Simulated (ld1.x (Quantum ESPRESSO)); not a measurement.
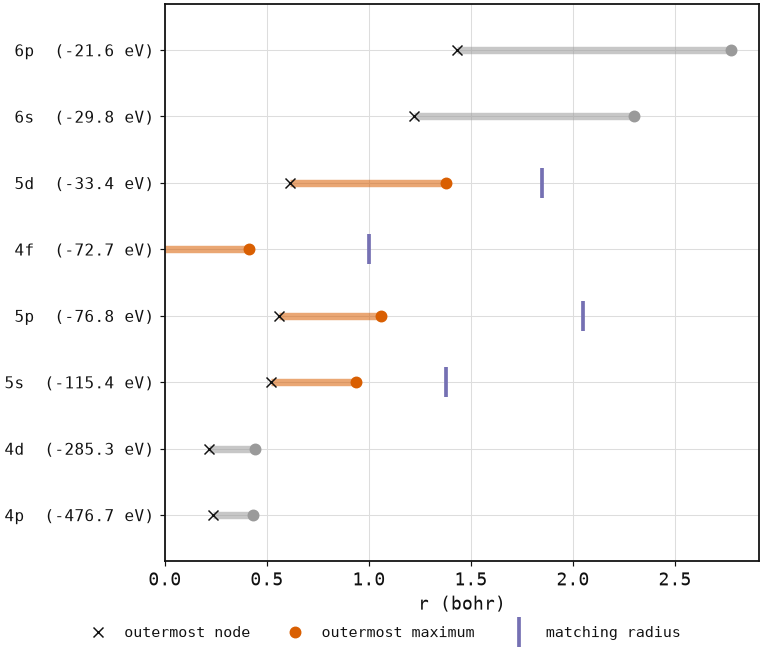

Fig. 1: Outer shells of the all-electron reference atom: each bar runs from the outermost node (or the nucleus) to the outermost maximum of u(r); the tick is the radius chosen for the pseudo-wave. Shells without a tick have no pseudo-wave of their own. Levels, nodes and maxima are from ld1.x, scalar-relativistic.

- Radii against the shells: 5s: 1.38 bohr, outside the maximum; 5p: 2.05 bohr, outside the maximum; 4f: 1.00 bohr, outside the maximum; 5d: 1.85 bohr, outside the maximum.

Run report: Re, pseudopotential generation (part 1 of 2)

System: rhenium (Re, Z = 75), core [Kr] 4d10, reference valence 4f14 5s2 5p6 5d4 6s0 6p0 (an ion of charge +3), valence charge 29.
Method: TM potential, LDA (PZ), scalar-relativistic, made with ld1.x (Quantum ESPRESSO) 7.5.

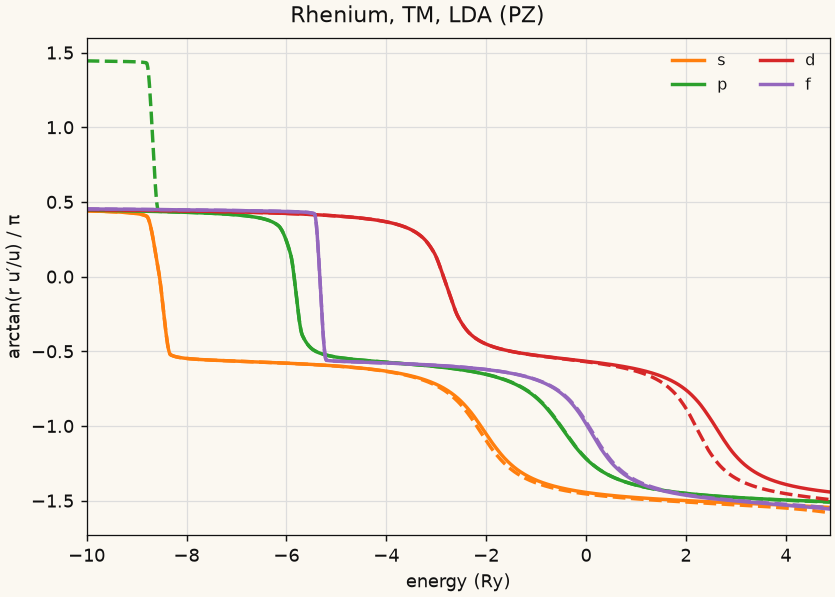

Fig. 2: Unwrapped phase arctan(r u′/u) in units of π against energy, all-electron (solid) and pseudo (dashed); the pseudo phase is matched to the all-electron one at the reference energy. Here u = r R(r). A near-vertical step is a level narrower than the spacing of the points behind the curves.

- Range over which the phases agree within 0.05 rad: s: up to about -2.8 Ry; p: from about -8.7 Ry upwards; d: up to about 1.0 Ry; f: up to about 0.2 Ry.
- Ghost states: Going away from the reference energies, the phases part by more than π/2 in: p at about -8.7 Ry (below its reference energy, pseudo phase higher, at the flagged ghost). Such a step is either a state that only one of the two atoms has or an ordinary level shifted in energy. The separate test gives: ghost states below the valence levels: s at -461.1 eV, p at -119.2 eV. The other bound ghosts lie below the range of the plot.

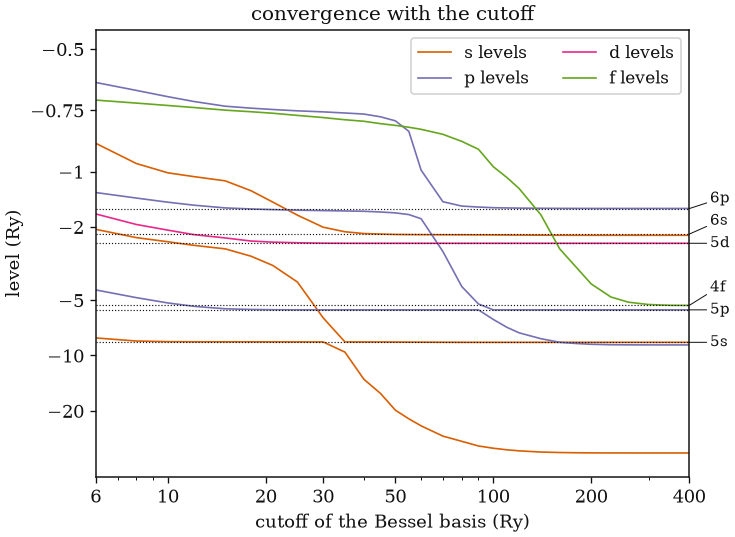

Fig. 3: The pseudo-atom Hamiltonian at the reference potential is diagonalised in spherical Bessel functions (20 bohr box) up to the cutoff. Curves: the lowest levels of each channel that holds a bound state. Dotted lines: the all-electron valence levels.

- Ghost states: below the valence levels: s at -461.1 eV, p at -119.2 eV. A ghost is a state of the pseudo-atom that lies below a valence level of its channel, or is bound in a channel without one, and matches no all-electron valence level; bound levels above the valence ones can be real empty states. Not every valence level is met: 6s ends 0.032 Ry too low at the highest cutoff, where a miss can come from the basis as well as from the potential. In Ry: s -33.89, p -8.76.
- Onset of the ghost: the lowest s curve lies clearly below the lowest valence level of its channel from about 35 Ry on and ends at -33.89 Ry.
- All-electron valence levels: 5s: -8.5 Ry; 6s: -2.19 Ry; 5p: -5.6 Ry; 6p: -1.59 Ry; 5d: -2.45 Ry; 4f: -5.3 Ry.

These pictures come from the run below.

### Input file
```
 &input
   title='Re', zed=75., rel=1, dft='PZ', iswitch=3,
   config='[Xe] 4f14 5d4 6s0 6p0',
   nld=4, rlderiv=2.25, eminld=-10.0, emaxld=5.0, deld=0.04
 /
 &inputp
   pseudotype=2, tm=.true., lloc=-1, rcloc=0.80,
   nlcc=.true., rcore=0.95,
   file_pseudopw='Re.UPF', file_wfcaegen='ae.wfc', file_wfcncgen='nc.wfc', file_beta='beta', file_chi='chi'
 /
4
5S  1  0   2.00   0.00  1.38  1.38  0.0
5P  2  1   6.00   0.00  2.05  2.05  0.0
5D  3  2   4.00   0.00  1.85  1.85  0.0
4F  4  3  14.00   0.00  1.00  1.00  0.0
 &test
   configts(1)='4f14 5s2 5p6 5d4 6s0 6p0'
 /
```

### Input of the test run
```
 &input
   title='Re', zed=75., rel=1, dft='PZ', iswitch=2,
   config='[Xe] 4f14 5d4 6s0 6p0'
 /
 &test
   file_pseudo='Re.UPF', nconf=10,
   configts(1)='4f14 5s2 5p6 5d4 6s0 6p0',
   configts(2)='4f14 5s2 5p6 5d5 6s2 6p0',
   configts(3)='4f14 5s2 5p6 5d5 6s1 6p0',
   configts(4)='4f14 5s2 5p6 5d5 6s0 6p0',
   configts(5)='4f14 5s2 5p6 5d5 6s1 6p1',
   configts(6)='4f14 5s2 5p6 5d5 6s1.5 6p0',
   configts(7)='4f14 5s2 5p6 5d3 6s0 6p0',
   configts(8)='4f14 5s1 5p6 5d5 6s2 6p0',
   configts(9)='4f14 5s2 5p6 5d4 6s0 6p0', lsdts(9)=1,
   configts(10)='4f14 5s2 5p6 5d5 6s2 6p0', lsdts(10)=1
 /
```

Command:
```bash
ld1.x < Re.in > Re.out
```

### Output
```
     Program LD1 v.7.5
     --------------------------- All-electron run ----------------------------

     Re
     scalar relativistic calculation

     atomic number is 75.00
     dft =PZ   lsd =0 sic =0 latt =0  beta=0.20 tr2=1.0E-14
     Exchange-correlation= PZ
                           (   1   1   0   0   0   0   0)
     mesh =1275 r(mesh) = 100.23444 a.u. xmin = -7.00 dx = 0.01250
     1 Ry =  13.60569312 eV, c = 137.03599908

     n l     nl                  e(Ry)          e(Ha)          e(eV)
     1 0     1S 1( 2.00)     -5265.3075     -2632.6537    -71638.1574
     2 0     2S 1( 2.00)      -914.8277      -457.4139    -12446.8651
     2 1     2P 1( 6.00)      -798.9042      -399.4521    -10869.6458
     3 0     3S 1( 2.00)      -213.4666      -106.7333     -2904.3612
     3 1     3P 1( 6.00)      -179.2919       -89.6460     -2439.3906
     4 0     4S 1( 2.00)       -46.2503       -23.1251      -629.2673
     4 1     4P 1( 6.00)       -35.0368       -17.5184      -476.6994
     3 2     3D 1(10.00)      -140.4958       -70.2479     -1911.5428
     5 0     5S 1( 2.00)        -8.4809        -4.2404      -115.3885
     5 1     5P 1( 6.00)        -5.6470        -2.8235       -76.8315
     4 2     4D 1(10.00)       -20.9698       -10.4849      -285.3081
     4 3     4F 1(14.00)        -5.3426        -2.6713       -72.6900
     5 2     5D 1( 4.00)        -2.4535        -1.2267       -33.3815
     6 0     6S 1( 0.00)        -2.1882        -1.0941       -29.7718
     6 1     6P 1( 0.00)        -1.5895        -0.7947       -21.6261

     final scf error:  6.5E-15 reached in  21 iterations

     Etot =  -33361.273408 Ry,  -16680.636704 Ha, -453903.248176 eV

     Ekin =   36865.534343 Ry,   18432.767172 Ha,  501581.147091 eV
     Encl =  -82448.605035 Ry,  -41224.302517 Ha,-1121770.418525 eV
     Eh   =   12861.583489 Ry,    6430.791744 Ha,  174990.758025 eV
     Exc  =    -639.786205 Ry,    -319.893102 Ha,   -8704.734766 eV

     normalization and overlap integrals

     s(1S/1S) =  1.000000  <r> =   0.0180  <r2> =    0.0004  r(max) =   0.0112
     s(2S/2S) =  1.000000  <r> =   0.0763  <r2> =    0.0069  r(max) =   0.0644
     s(2P/2P) =  1.000000  <r> =   0.0684  <r2> =    0.0057  r(max) =   0.0527
     s(3S/3S) =  1.000000  <r> =   0.1976  <r2> =    0.0446  r(max) =   0.1818
     s(3P/3P) =  1.000000  <r> =   0.1980  <r2> =    0.0454  r(max) =   0.1795
     s(4S/4S) =  1.000000  <r> =   0.4408  <r2> =    0.2194  r(max) =   0.4148
     s(4P/4P) =  1.000000  <r> =   0.4689  <r2> =    0.2501  r(max) =   0.4306
     s(3D/3D) =  1.000000  <r> =   0.1793  <r2> =    0.0377  r(max) =   0.1470
     s(5S/5S) =  1.000000  <r> =   1.0318  <r2> =    1.1950  r(max) =   0.9347
     s(5P/5P) =  1.000000  <r> =   1.1960  <r2> =    1.6172  r(max) =   1.0592
     s(4D/4D) =  1.000000  <r> =   0.5002  <r2> =    0.2898  r(max) =   0.4415
     s(4F/4F) =  1.000000  <r> =   0.5795  <r2> =    0.4171  r(max) =   0.4148
     s(5D/5D) =  1.000000  <r> =   1.6785  <r2> =    3.2570  r(max) =   1.3771
     s(6S/6S) =  1.000000  <r> =   2.5075  <r2> =    7.0056  r(max) =   2.2991
     s(6P/6P) =  1.000000  <r> =   3.0223  <r2> =   10.1961  r(max) =   2.7732

     ------------------------ End of All-electron run ------------------------

     --------------------- Generating NC pseudopotential ---------------------

      Generating local potential from pseudized AE potential:
      Matching radius rcloc =   0.8000

      Local pseudo, rcloc= 0.805 Estimated cut-off energy=    37.54 Ry

      Computing core charge for nlcc:

       r > 0.96 : true rho core
       r < 0.96 : rho core = a sin(br)/r    a=   6.89  b=   2.93

      Integrated core pseudo-charge :   2.65

      Wfc   5S  rcut= 1.394  Using Troullier-Martins method

      Wfc   5P  rcut= 2.029  Using Troullier-Martins method

      Wfc   5D  rcut= 1.836  Using Troullier-Martins method

      Wfc   4F  rcut= 1.008  Using Troullier-Martins method

     ------------------- End of pseudopotential generation -------------------

     --------------------------- All-electron run ----------------------------

     Re
     scalar relativistic calculation

     atomic number is 75.00
     dft =PZ   lsd =0 sic =0 latt =0  beta=0.20 tr2=1.0E-14
     Exchange-correlation= PZ
                           (   1   1   0   0   0   0   0)
     mesh =1275 r(mesh) = 100.23444 a.u. xmin = -7.00 dx = 0.01250
     1 Ry =  13.60569312 eV, c = 137.03599908

     n l     nl                  e(Ry)          e(Ha)          e(eV)
     1 0     1S 1( 2.00)     -5265.3075     -2632.6537    -71638.1574
     2 0     2S 1( 2.00)      -914.8277      -457.4139    -12446.8651
     2 1     2P 1( 6.00)      -798.9042      -399.4521    -10869.6458
     3 0     3S 1( 2.00)      -213.4666      -106.7333     -2904.3612
     3 1     3P 1( 6.00)      -179.2919       -89.6460     -2439.3906
     4 0     4S 1( 2.00)       -46.2503       -23.1251      -629.2673
     4 1     4P 1( 6.00)       -35.0368       -17.5184      -476.6994
     3 2     3D 1(10.00)      -140.4958       -70.2479     -1911.5428
     5 0     5S 1( 2.00)        -8.4809        -4.2404      -115.3885
     5 1     5P 1( 6.00)        -5.6470        -2.8235       -76.8315
     4 2     4D 1(10.00)       -20.9698       -10.4849      -285.3081
     4 3     4F 1(14.00)        -5.3426        -2.6713       -72.6900
     5 2     5D 1( 4.00)        -2.4535        -1.2267       -33.3815
     6 0     6S 1( 0.00)        -2.1882        -1.0941       -29.7718
     6 1     6P 1( 0.00)        -1.5895        -0.7947       -21.6261

     final scf error:  6.5E-15 reached in  21 iterations

     Etot =  -33361.273408 Ry,  -16680.636704 Ha, -453903.248176 eV

     Ekin =   36865.534343 Ry,   18432.767172 Ha,  501581.147091 eV
     Encl =  -82448.605035 Ry,  -41224.302517 Ha,-1121770.418525 eV
     Eh   =   12861.583489 Ry,    6430.791744 Ha,  174990.758025 eV
     Exc  =    -639.786205 Ry,    -319.893102 Ha,   -8704.734766 eV

     normalization and overlap integrals

     s(1S/1S) =  1.000000  <r> =   0.0180  <r2> =    0.0004  r(max) =   0.0112
     s(2S/2S) =  1.000000  <r> =   0.0763  <r2> =    0.0069  r(max) =   0.0644
     s(2P/2P) =  1.000000  <r> =   0.0684  <r2> =    0.0057  r(max) =   0.0527
     s(3S/3S) =  1.000000  <r> =   0.1976  <r2> =    0.0446  r(max) =   0.1818
     s(3P/3P) =  1.000000  <r> =   0.1980  <r2> =    0.0454  r(max) =   0.1795
     s(4S/4S) =  1.000000  <r> =   0.4408  <r2> =    0.2194  r(max) =   0.4148
     s(4P/4P) =  1.000000  <r> =   0.4689  <r2> =    0.2501  r(max) =   0.4306
     s(3D/3D) =  1.000000  <r> =   0.1793  <r2> =    0.0377  r(max) =   0.1470
     s(5S/5S) =  1.000000  <r> =   1.0318  <r2> =    1.1950  r(max) =   0.9347
     s(5P/5P) =  1.000000  <r> =   1.1960  <r2> =    1.6172  r(max) =   1.0592
     s(4D/4D) =  1.000000  <r> =   0.5002  <r2> =    0.2898  r(max) =   0.4415
     s(4F/4F) =  1.000000  <r> =   0.5795  <r2> =    0.4171  r(max) =   0.4148
     s(5D/5D) =  1.000000  <r> =   1.6785  <r2> =    3.2570  r(max) =   1.3771
     s(6S/6S) =  1.000000  <r> =   2.5075  <r2> =    7.0056  r(max) =   2.2991
     s(6P/6P) =  1.000000  <r> =   3.0223  <r2> =   10.1961  r(max) =   2.7732

     ------------------------ End of All-electron run ------------------------

     Computing logarithmic derivative in   2.25642

       Warning: n=2, l=0 expected 1 nodes, found 2
       Setting wfc to zero for this iteration
       (This warning will only be printed once per wavefunction)

       Warning: n=3, l=1 expected 1 nodes, found 2
       Setting wfc to zero for this iteration
       (This warning will only be printed once per wavefunction)

     Computing logarithmic derivative in   2.25642
     Computing the partial wave expansion
     R is outside the sphere for l=    0 j= 0.00
     R is outside the sphere for l=    1 j= 0.00
     R is outside the sphere for l=    2 j= 0.00
     R is outside the sphere for l=    3 j= 0.00

     ---------------------- Testing the pseudopotential ----------------------

     Re
     scalar relativistic calculation

     atomic number is 75.00   valence charge is 29.00
     dft =PZ   lsd =0 sic =0 latt =0  beta=0.20 tr2=1.0E-14
     mesh =1275 r(mesh) = 100.23444 xmin = -7.00 dx = 0.01250

     n l     nl             e AE (Ry)        e PS (Ry)    De AE-PS (Ry)
     4 3     4F   1(14.00)       -5.34262       -5.34264        0.00002
     1 0     5S   1( 2.00)       -8.48090       -8.48091        0.00001
     2 1     5P   1( 6.00)       -5.64701       -5.64701       -0.00000
     3 2     5D   1( 4.00)       -2.45350       -2.45350        0.00000
     2 0     6S   1( 0.00)       -2.18819       -2.18819        0.00000
     3 1     6P   1( 0.00)       -1.58949       -1.58949        0.00000

     eps = 1.0E-16  iter =  6

     Etot =  -33361.273408 Ry,  -16680.636704 Ha, -453903.248176 eV
     Etotps =  -801.301112 Ry,    -400.650556 Ha,  -10902.257035 eV

     Ekin =     840.844314 Ry,     420.422157 Ha,   11440.269704 eV
     Encl =   -2051.064451 Ry,   -1025.532226 Ha,  -27906.153501 eV
     Ehrt =     677.699991 Ry,     338.849995 Ha,    9220.578104 eV
     Ecxc =     -66.967361 Ry,     -33.483681 Ha,    -911.137367 eV
     (Ecc =      -3.758272 Ry,      -1.879136 Ha,     -51.133901 eV)
     Epseu=    -201.813605 Ry,    -100.906802 Ha,   -2745.813975 eV

     ---------------------- End of pseudopotential test ----------------------
```

### Output of the test run (extracts)
```
     ---------------------- Testing the pseudopotential ----------------------

     Re
     scalar relativistic calculation

     atomic number is 75.00   valence charge is 29.00
     dft =PZ   lsd =0 sic =0 latt =0  beta=0.20 tr2=1.0E-14
     mesh =1275 r(mesh) = 100.23444 xmin = -7.00 dx = 0.01250

     n l     nl             e AE (Ry)        e PS (Ry)    De AE-PS (Ry)
     4 3     4F   1(14.00)       -5.34262       -5.34264        0.00002
     1 0     5S   1( 2.00)       -8.48090       -8.48091        0.00001
     2 1     5P   1( 6.00)       -5.64701       -5.64701       -0.00000
     3 2     5D   1( 4.00)       -2.45350       -2.45350        0.00000
     2 0     6S   1( 0.00)       -2.18819       -2.18819        0.00000
     3 1     6P   1( 0.00)       -1.58949       -1.58949        0.00000

     eps = 1.0E-15  iter =  6

     Etot =  -33361.273408 Ry,  -16680.636704 Ha, -453903.248176 eV
     Etotps =  -801.301113 Ry,    -400.650556 Ha,  -10902.257040 eV

     Ekin =     840.844314 Ry,     420.422157 Ha,   11440.269703 eV
     Encl =   -2051.064453 Ry,   -1025.532227 Ha,  -27906.153527 eV
     Ehrt =     677.699992 Ry,     338.849996 Ha,    9220.578122 eV
     Ecxc =     -66.967361 Ry,     -33.483681 Ha,    -911.137368 eV
     (Ecc =      -3.758272 Ry,      -1.879136 Ha,     -51.133901 eV)
     Epseu=    -201.813604 Ry,    -100.906802 Ha,   -2745.813969 eV

     ---------------------- End of pseudopotential test ----------------------

     ---------------------- Testing the pseudopotential ----------------------

     Re
     scalar relativistic calculation

     atomic number is 75.00   valence charge is 29.00
     dft =PZ   lsd =0 sic =0 latt =0  beta=0.20 tr2=1.0E-14
     mesh =1275 r(mesh) = 100.23444 xmin = -7.00 dx = 0.01250

     n l     nl             e AE (Ry)        e PS (Ry)    De AE-PS (Ry)
     4 3     4F   1(14.00)       -3.13098       -0.34961       -2.78137  !
     1 0     5S   1( 2.00)       -6.28460       -0.19006       -6.09455  !
     2 1     5P   1( 6.00)       -3.46982       -0.31569       -3.15413  !
     3 2     5D   1( 5.00)       -0.40955       -0.13526       -0.27429  !
     2 0     6S   1( 2.00)       -0.45293       -0.45293        0.00000
     3 1     6P   1( 0.00)       -0.10568       -0.10568        0.00000

     eps = 4.1E-15  iter = 36

     Etot =  -33365.215906 Ry,  -16682.607953 Ha, -453956.888603 eV
     Etotps =   -12.509227 Ry,      -6.254613 Ha,    -170.196698 eV
     dEtot_ae =      -3.942499 Ry
     dEtot_ps =     788.791886 Ry,   Delta E=    -792.734385 Ry

     Ekin =      -8.750954 Ry,      -4.375477 Ha,    -119.062797 eV
     Encl =       0.000000 Ry,       0.000000 Ha,       0.000000 eV
     Ehrt =       0.000000 Ry,       0.000000 Ha,       0.000000 eV
     Ecxc =      -3.758272 Ry,      -1.879136 Ha,     -51.133901 eV
     (Ecc =      -3.758272 Ry,      -1.879136 Ha,     -51.133901 eV)

     ---------------------- End of pseudopotential test ----------------------

     ---------------------- Testing the pseudopotential ----------------------

     Re
     scalar relativistic calculation

     atomic number is 75.00   valence charge is 29.00
     dft =PZ   lsd =0 sic =0 latt =0  beta=0.20 tr2=1.0E-14
     mesh =1275 r(mesh) = 100.23444 xmin = -7.00 dx = 0.01250

     n l     nl             e AE (Ry)        e PS (Ry)    De AE-PS (Ry)
     4 3     4F   1(14.00)       -3.70734       -4.36818        0.66084  !
     1 0     5S   1( 2.00)       -6.86127       -7.51659        0.65532  !
     2 1     5P   1( 6.00)       -4.04755       -4.70105        0.65350  !
     3 2     5D   1( 5.00)       -0.97082       -1.59729        0.62647  !
     2 0     6S   1( 1.00)       -0.95563       -0.95563        0.00000
     3 1     6P   1( 0.00)       -0.52681       -0.52681        0.00000

     eps = 6.6E-15  iter = 30

     Etot =  -33364.516480 Ry,  -16682.258240 Ha, -453947.372430 eV
     Etotps =  -804.274446 Ry,    -402.137223 Ha,  -10942.711294 eV
     dEtot_ae =      -3.243073 Ry
     dEtot_ps =      -2.973333 Ry,   Delta E=      -0.269740 Ry

     Ekin =     841.379404 Ry,     420.689702 Ha,   11447.549967 eV
     Encl =   -2079.246932 Ry,   -1039.623466 Ha,  -28289.595688 eV
     Ehrt =     703.058291 Ry,     351.529146 Ha,    9565.595355 eV
     Ecxc =     -67.833128 Ry,     -33.916564 Ha,    -922.916717 eV
     (Ecc =      -3.758272 Ry,      -1.879136 Ha,     -51.133901 eV)
     Epseu=    -201.632080 Ry,    -100.816040 Ha,   -2743.344211 eV

     ---------------------- End of pseudopotential test ----------------------
```

(Continued in part 2.) Outcome of the run: generated, with a ghost state; ld1.x warns of wrong node counts.

Cost: the calculation behind this took 4.8 s on one thread (processor not recorded).
